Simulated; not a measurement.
BrClH₂Si (SMILES Cl[SiH2]Br)

The calculation's input:

```
crystal:
  periodic: [false, false, false]
  atoms:
    - { symbol: Cl, position_ang: [-0.9032, -0.5398, 1.6708] }
    - { symbol: Si, position_ang: [0.1274, -0.0744, -0.026] }
    - { symbol: Br, position_ang: [-1.0281, 1.3486, -1.3039] }
    - { symbol: H, position_ang: [0.4311, -1.3325, -0.7617] }
    - { symbol: H, position_ang: [1.4227, 0.5244, 0.3795] }
basis:
  gaussian:
    orbitals: cc-pVDZ
hamiltonian:
  xc: r2scan
  dispersion: d4
output:
  orbitals: {}
  forces: true
```

Launched as:

```sh
python energy.py --vdw d4
```

Not at a stationary point (largest force 0.8 eV/Å).

The calculation used an electronic-structure code, SCF r2SCAN, Gaussian basis.

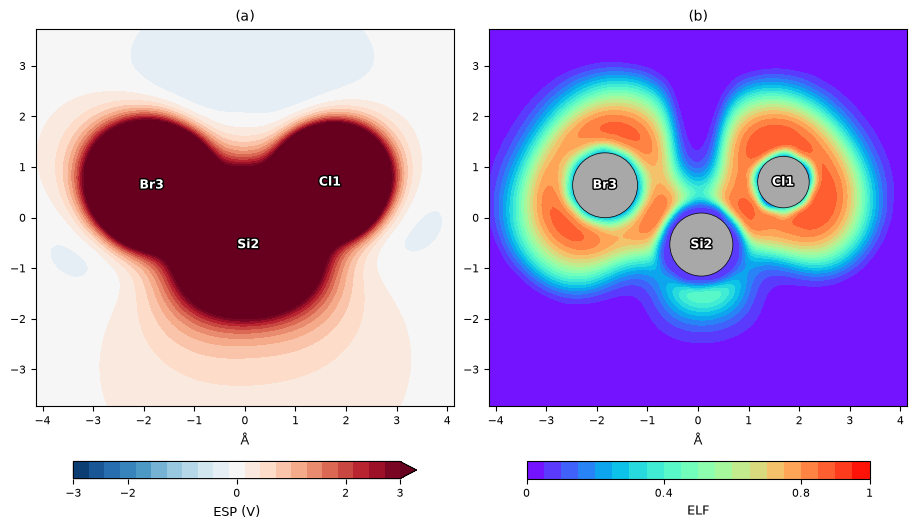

Figure 1. (a) molecular electrostatic potential; (b) ELF on the plane of atoms Cl1, Si2 and Br3. Grey discs cover the atomic cores in the ELF map.

Interpret the plot.

Answer. The section cuts through Cl, Si and Br sites. Si–Cl (2.04 Å): the ELF peaks at about 0.85 between the atoms (a polar covalent bond). Si–Br (2.23 Å): the ELF peaks at about 0.85 between the atoms: a shared but strongly polarised pair. The ELF also peaks beside Br3 and Cl1, away from the bonds: lone-pair regions. In this plane, outside the dense part of the molecule, the potential is most negative (−0.3 V) near Cl1.

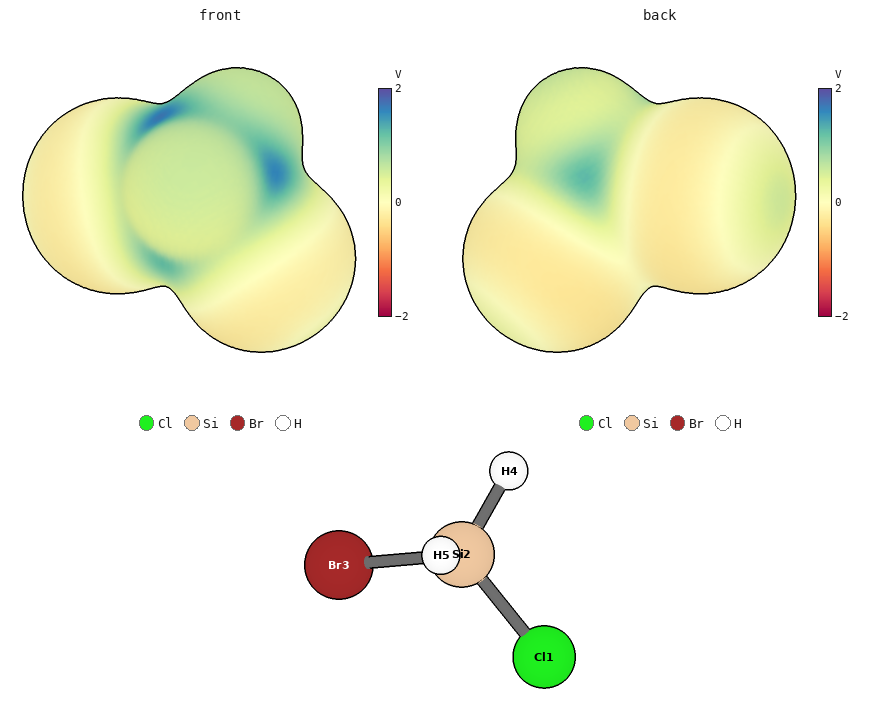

Figure 2. The molecular electrostatic potential painted on the density surface at 0.002 e/bohr³, seen from the front and from behind; the colour scale runs from red (negative) to blue (positive). The bare structure is drawn below in the same view.

Describe the electrostatic potential map.

Answer. The most negative region (about −0.3 V, or −7 kcal/mol for a unit charge) lies over Cl1 and Br3, the most positive (about +1.5 V, or +35 kcal/mol for a unit charge) over Si2. Cl1 shows a σ-hole: about +0.2 V at the tip opposite its bond, against about −0.2 V on its flanks. Br3 shows a σ-hole: about +0.5 V, or +12 kcal/mol for a unit charge at the tip opposite its bond, against about −0.2 V on its flanks.

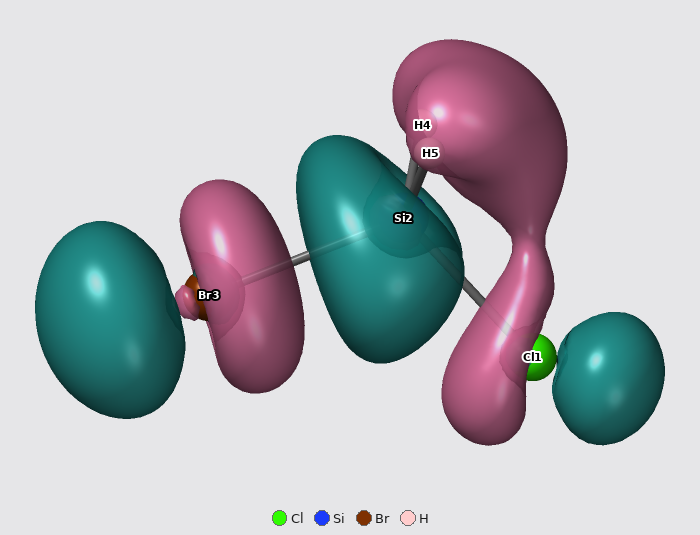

Figure 3. The LUMO at ±0.1 Å⁻³ᐟ² (teal and pink are the two phases), seen across its widest extent.

Where does this orbital lie, and at what energy?

Answer. It lies mainly on Si2 (about 40 %), Br3 (about 35 %) and Cl1 (about 15 %). Its energy is −1.06 eV.

The run behind this (5 atoms in its input) needed 5.1 s of wall time on one thread of Arm Neoverse V2. The host was shared with other jobs. The program was a development build.
